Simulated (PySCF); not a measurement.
# B₂H₄F (charge −1): geometry relaxation (part 1 of 2)

B₂H₄F, charge −1, SMILES B[BH2-]F, computed with HF/6-31G**, RHF (PySCF 2.14.0).

The geometry comes from this level: GFN2-xTB. Figures and captions count atoms from 1; the log counts them from 0 in places.

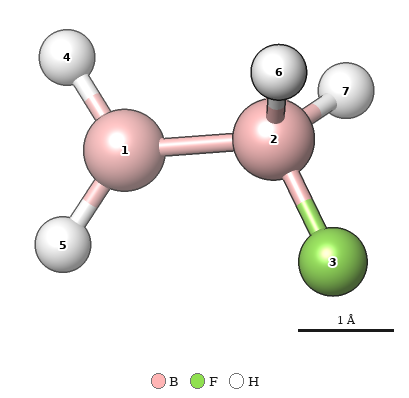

The structure as given in the input (ball-and-stick view, seen at a tilt; atoms are numbered from 1 in the order of the input). Bond lengths as drawn: B–B 1.68 Å, B–F 1.48 Å and B–H 1.19 to 1.24 Å.

## Key numbers

```csv
quantity,value
outcome,converged
total energy,−151.128055 hartree
basis functions,62
HOMO,−3.88 eV
LUMO,8.35 eV
hardware,"1 thread of Arm Neoverse V1, 24 GiB of memory available, shared host"
wall time,16 s
peak memory,0.16 GiB
```

## Remarks

Also noted for this run: dipole of an ion depends on the origin.

## The input (input.py)
```python
from pyscf import gto, scf
from pyscf.geomopt.geometric_solver import kernel as optimise

mol = gto.M(
    atom='''
B       -0.557490      -0.547080      -0.606600
B        0.368860       0.392230       0.434760
F        1.833710       0.217080       0.299000
H       -1.752900      -0.488230      -0.588920
H       -0.165490      -1.324120      -1.424330
H        0.111990       0.150390       1.619360
H        0.161310       1.599740       0.266740
''',
    max_memory=1860,
    charge=-1,
    verbose=3,
    basis='6-31g**',
    spin=0,
)

myscf = scf.RHF(mol)
myscf.conv_tol = 1e-10
converged, mol_eq = optimise(myscf, maxsteps=60, convergence_set='GAU_TIGHT')
print('converged:', converged)
print(mol_eq.tostring())

myscf.reset(mol_eq)
mol = mol_eq
myscf.kernel()
if not myscf.converged:
    myscf = myscf.newton().run(myscf.mo_coeff, myscf.mo_occ)
etot = myscf.e_tot
print('E(%s) = %.9f' % ('HF', etot))
```

Launched with:
```bash
OMP_NUM_THREADS=1 python input.py
```

## The program's output
```
#|     Arguments passed to driver run_optimizer():      |#
convergence_set           GAU_TIGHT
customengine              <pyscf.geomopt.geometric_solver.PySCFEngine object>
maxiter                   60
----------------------------------------------------------
Custom engine selected.
Bonds will be generated from interatomic distances less than 1.20 times sum of covalent radii
21 internal coordinates being used (instead of 21 Cartesians)
Internal coordinate system (atoms numbered from 1):
Distance 1-2
Distance 1-4
Distance 1-5
Distance 2-3
Distance 2-6
Distance 2-7
Angle 2-1-5
Angle 4-1-5
Angle 1-2-3
Angle 1-2-6
Angle 1-2-7
Angle 3-2-6
Angle 3-2-7
Angle 6-2-7
Out-of-Plane 1-2-4-5
Dihedral 4-1-2-3
Dihedral 4-1-2-6
Dihedral 4-1-2-7
Dihedral 5-1-2-3
Dihedral 5-1-2-6
Dihedral 5-1-2-7
Translation-X 1-7
Translation-Y 1-7
Translation-Z 1-7
Rotation-A 1-7
Rotation-B 1-7
Rotation-C 1-7
<class 'geometric.internal.Distance'> : 6
<class 'geometric.internal.Angle'> : 8
<class 'geometric.internal.OutOfPlane'> : 1
<class 'geometric.internal.Dihedral'> : 6
<class 'geometric.internal.TranslationX'> : 1
<class 'geometric.internal.TranslationY'> : 1
<class 'geometric.internal.TranslationZ'> : 1
<class 'geometric.internal.RotationA'> : 1
<class 'geometric.internal.RotationB'> : 1
<class 'geometric.internal.RotationC'> : 1
> ===== Optimization Info: ====
> Job type: Energy minimization
> Maximum number of optimization cycles: 60
> Initial / maximum trust radius (Angstrom): 0.100 / 0.300
> Convergence Criteria:
> Will converge when all 5 criteria are reached:
>  |Delta-E| < 1.00e-06
>  RMS-Grad  < 1.00e-05
>  Max-Grad  < 1.50e-05
>  RMS-Disp  < 4.00e-05
>  Max-Disp  < 6.00e-05
> === End Optimization Info ===

Geometry optimization cycle 1
Cartesian coordinates (Angstrom)
 Atom        New coordinates             dX        dY        dZ
   B  -0.557490  -0.547080  -0.606600    0.000000  0.000000  0.000000
   B   0.368860   0.392230   0.434760    0.000000 -0.000000  0.000000
   F   1.833710   0.217080   0.299000    0.000000  0.000000  0.000000
   H  -1.752900  -0.488230  -0.588920    0.000000  0.000000  0.000000
   H  -0.165490  -1.324120  -1.424330    0.000000  0.000000  0.000000
   H   0.111990   0.150390   1.619360    0.000000  0.000000 -0.000000
   H   0.161310   1.599740   0.266740    0.000000  0.000000  0.000000

WARN: Mole.unit (angstrom) is changed to Bohr

converged SCF energy = -151.125216847727
--------------- RHF_Scanner gradients ---------------
         x                y                z
0 B     0.0033412984    -0.0002835137    -0.0002088443
1 B    -0.0328206650    -0.0086689543    -0.0100805817
2 F     0.0062560818     0.0031628383     0.0034898987
3 H     0.0095760959    -0.0000891174     0.0002551106
4 H    -0.0035859484     0.0062271257     0.0065531984
5 H     0.0086942459     0.0026837602    -0.0027369959
6 H     0.0085388915    -0.0030321388     0.0027282142
----------------------------------------------
cycle 1: E = -151.125216848  dE = -151.125  norm(grad) = 0.0411432
Step    0 : Gradient = 1.555e-02/3.541e-02 (rms/max) Energy = -151.1252168477
Hessian Eigenvalues: 2.30000e-02 2.62880e-02 5.00000e-02 ... 2.48864e-01 2.50928e-01 3.43964e-01

Geometry optimization cycle 2
Cartesian coordinates (Angstrom)
 Atom        New coordinates             dX        dY        dZ
   B  -0.556626  -0.541826  -0.601060    0.000864  0.005254  0.005540
   B   0.411310   0.406544   0.451110    0.042450  0.014314  0.016350
   F   1.860741   0.202651   0.285254    0.027031 -0.014429 -0.013746
   H  -1.772646  -0.487007  -0.588002   -0.019746  0.001223  0.000918
   H  -0.160191  -1.332630  -1.433506    0.005299 -0.008510 -0.009176
   H   0.084000   0.144129   1.626301   -0.027990 -0.006261  0.006941
   H   0.133401   1.608149   0.259914   -0.027909  0.008409 -0.006826
converged SCF energy = -151.12775760542
--------------- RHF_Scanner gradients ---------------
         x                y                z
0 B     0.0005282948     0.0004663911     0.0005022016
1 B    -0.0111057653     0.0000301882    -0.0002854939
2 F     0.0097479079    -0.0014208179    -0.0011657306
3 H     0.0001273309    -0.0003342308    -0.0003646462
4 H     0.0000380347     0.0008396710     0.0009105131
5 H     0.0003574312     0.0003311452     0.0000725714
6 H     0.0003067658     0.0000876532     0.0003305846
----------------------------------------------
cycle 2: E = -151.127757605  dE = -0.00254076  norm(grad) = 0.014994
Step    1 : Displace = 2.880e-02/4.769e-02 (rms/max) Trust = 1.000e-01 (=) Grad = 5.667e-03/1.111e-02 (rms/max) E (change) = -151.1277576054 (-2.541e-03) Quality = 1.086
Hessian Eigenvalues: 2.29999e-02 2.62880e-02 5.00000e-02 ... 2.43320e-01 2.50146e-01 3.64462e-01

Geometry optimization cycle 3
Cartesian coordinates (Angstrom)
 Atom        New coordinates             dX        dY        dZ
   B  -0.549798  -0.545877  -0.605158    0.006827 -0.004051 -0.004098
   B   0.420230   0.407872   0.452694    0.008919  0.001328  0.001584
   F   1.853306   0.209289   0.292175   -0.007435  0.006638  0.006921
   H  -1.766696  -0.475319  -0.574940    0.005949  0.011689  0.013063
   H  -0.165763  -1.342373  -1.444308   -0.005571 -0.009743 -0.010802
   H   0.079451   0.139959   1.624091   -0.004549 -0.004171 -0.002209
   H   0.129260   1.606458   0.255456   -0.004140 -0.001690 -0.004458
converged SCF energy = -151.128004009606
--------------- RHF_Scanner gradients ---------------
         x                y                z
0 B     0.0005219387    -0.0005624935    -0.0005881161
1 B    -0.0034429069     0.0016013027     0.0016030625
2 F     0.0025257366    -0.0010070643    -0.0009848703
3 H    -0.0005120479     0.0005123033     0.0005205506
4 H     0.0007250857    -0.0003741672    -0.0003705183
5 H     0.0001025204    -0.0000232631    -0.0001446733
6 H     0.0000796734    -0.0001466178    -0.0000354352
----------------------------------------------
cycle 3: E = -151.12800401  dE = -0.000246404  norm(grad) = 0.00528635
Step    2 : Displace = 1.183e-02/1.848e-02 (rms/max) Trust = 1.414e-01 (+) Grad = 1.998e-03/4.122e-03 (rms/max) E (change) = -151.1280040096 (-2.464e-04) Quality = 1.175
Hessian Eigenvalues: 2.29993e-02 2.62880e-02 5.00000e-02 ... 2.49845e-01 2.65019e-01 3.05487e-01

Geometry optimization cycle 4
Cartesian coordinates (Angstrom)
 Atom        New coordinates             dX        dY        dZ
   B  -0.551397  -0.544500  -0.603772   -0.001599  0.001377  0.001386
   B   0.427042   0.406679   0.451561    0.006812 -0.001194 -0.001133
   F   1.853286   0.215206   0.298577   -0.000020  0.005917  0.006402
   H  -1.768068  -0.479454  -0.579130   -0.001371 -0.004135 -0.004190
   H  -0.172727  -1.341607  -1.443851   -0.006964  0.000766  0.000457
   H   0.080881   0.138801   1.622348    0.001430 -0.001157 -0.001744
   H   0.130973   1.604885   0.254277    0.001713 -0.001573 -0.001179
converged SCF energy = -151.128043424938
--------------- RHF_Scanner gradients ---------------
         x                y                z
0 B    -0.0003853529     0.0000054499    -0.0000101835
1 B     0.0010509222     0.0006009663     0.0006816555
2 F    -0.0006398992    -0.0000282749    -0.0000568761
3 H    -0.0003147360    -0.0002463166    -0.0002798485
4 H     0.0001343258    -0.0000077050    -0.0000019310
5 H     0.0000816791    -0.0000664178    -0.0002501308
6 H     0.0000730609    -0.0002577018    -0.0000826857
----------------------------------------------
cycle 4: E = -151.128043425  dE = -3.94153e-05  norm(grad) = 0.00170317
Step    3 : Displace = 5.739e-03/8.717e-03 (rms/max) Trust = 2.000e-01 (+) Grad = 6.437e-04/1.389e-03 (rms/max) E (change) = -151.1280434249 (-3.942e-05) Quality = 0.832
Hessian Eigenvalues: 2.29984e-02 2.62878e-02 5.00000e-02 ... 2.48661e-01 2.78672e-01 3.13681e-01

Geometry optimization cycle 5
Cartesian coordinates (Angstrom)
 Atom        New coordinates             dX        dY        dZ
   B  -0.548878  -0.545911  -0.605203    0.002519 -0.001411 -0.001431
   B   0.426770   0.405318   0.450061   -0.000272 -0.001361 -0.001500
   F   1.854553   0.217540   0.301166    0.001267  0.002334  0.002589
   H  -1.764381  -0.474717  -0.573824    0.003687  0.004737  0.005306
   H  -0.175275  -1.343813  -1.446335   -0.002549 -0.002206 -0.002484
   H   0.078524   0.137896   1.620927   -0.002357 -0.000905 -0.001420
   H   0.128678   1.603697   0.253217   -0.002295 -0.001188 -0.001060
converged SCF energy = -151.128052739399
--------------- RHF_Scanner gradients ---------------
         x                y                z
0 B    -0.0002081987    -0.0002045846    -0.0002276791
1 B     0.0003163205     0.0002719890     0.0003083635
2 F    -0.0003802347    -0.0000470068    -0.0000661304
3 H    -0.0000004255     0.0000152168     0.0000135813
4 H     0.0001297557     0.0000116288     0.0000180150
5 H     0.0000737092     0.0000054988    -0.0000489684
6 H     0.0000690737    -0.0000527420     0.0000028180
----------------------------------------------
cycle 5: E = -151.128052739  dE = -9.31446e-06  norm(grad) = 0.000768414
Step    4 : Displace = 4.246e-03/7.997e-03 (rms/max) Trust = 2.828e-01 (+) Grad = 2.904e-04/5.188e-04 (rms/max) E (change) = -151.1280527394 (-9.314e-06) Quality = 1.264
Hessian Eigenvalues: 2.29969e-02 2.62874e-02 5.00000e-02 ... 2.48892e-01 2.77832e-01 3.33201e-01

Geometry optimization cycle 6
Cartesian coordinates (Angstrom)
 Atom        New coordinates             dX        dY        dZ
   B  -0.547617  -0.546165  -0.605444    0.001261 -0.000255 -0.000241
   B   0.427338   0.404444   0.449109    0.000568 -0.000874 -0.000952
   F   1.856295   0.219434   0.303297    0.001743  0.001894  0.002130
   H  -1.762778  -0.472683  -0.571491    0.001603  0.002034  0.002333
   H  -0.177528  -1.344680  -1.447375   -0.002253 -0.000867 -0.001040
   H   0.077029   0.137027   1.619682   -0.001495 -0.000869 -0.001245
   H   0.127251   1.602634   0.252231   -0.001427 -0.001063 -0.000986
converged SCF energy = -151.12805466336
--------------- RHF_Scanner gradients ---------------
         x                y                z
0 B    -0.0000875998    -0.0000821285    -0.0000920046
1 B     0.0000061834    -0.0000054995    -0.0000009052
2 F    -0.0000387253    -0.0000230514    -0.0000268645
3 H     0.0000617762     0.0000315694     0.0000354050
4 H     0.0000536701     0.0000313148     0.0000360070
5 H     0.0000028860     0.0000184902     0.0000288156
6 H     0.0000018094     0.0000293050     0.0000195466
----------------------------------------------
cycle 6: E = -151.128054663  dE = -1.92396e-06  norm(grad) = 0.000198379
Step    5 : Displace = 2.467e-03/3.480e-03 (rms/max) Trust = 3.000e-01 (+) Grad = 7.498e-05/1.513e-04 (rms/max) E (change) = -151.1280546634 (-1.924e-06) Quality = 1.157
Hessian Eigenvalues: 2.29943e-02 2.62870e-02 4.99999e-02 ... 2.53111e-01 2.81716e-01 3.22346e-01
```
